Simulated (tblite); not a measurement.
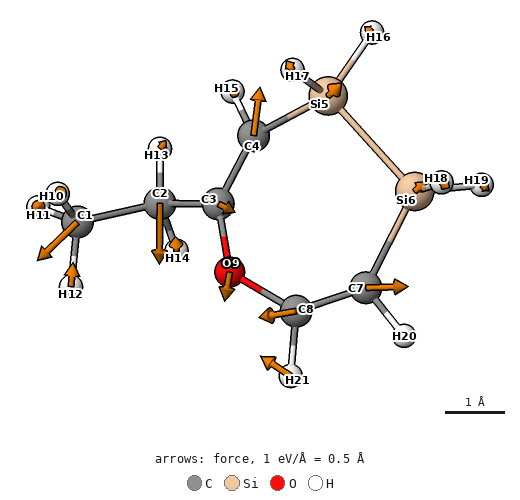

Starting geometry of C6H12OSi2 with the computed forces as orange arrows. The picture is a ball-and-stick view, seen at a tilt.

Level of theory: tblite, GFN2-xTB geometry optimisation, gas phase. 

Q: What follows when this structure is relaxed?

A: It isn't relaxed: the largest force vector, on C2, is 2.19 eV/Å. The final displacements have little in common with the starting forces (cosine between the two patterns 0.12). The energy falls by 19.2 kcal/mol in 135 geometry steps. The atom that moves furthest after the best rigid fit is H18 (1.18 Å). Largest moves by element: H 1.18 Å, Si 0.40 Å, C 0.29 Å, O 0.25 Å. Some distances before and after: Si5–Si6 2.235 → 2.302 Å, C4–Si5 1.830 → 1.872 Å, C1–H12 1.122 → 1.087 Å, C8–O9 1.384 → 1.351 Å. Among the angles between lasting bonds that change: Si6–Si5–H16 106.6° → 118.9°, C2–C3–O9 119.0° → 107.6°, Si5–Si6–H18 108.2° → 119.2°. Among other motions, torsion angles change about C8–O9 by about 45°, Si6–C7 by about 40°, Si5–Si6 by about 35°. Cost: 1.9 s on 1 thread of Intel(R) Xeon(R) Processor @ 2.70GHz (shared host).
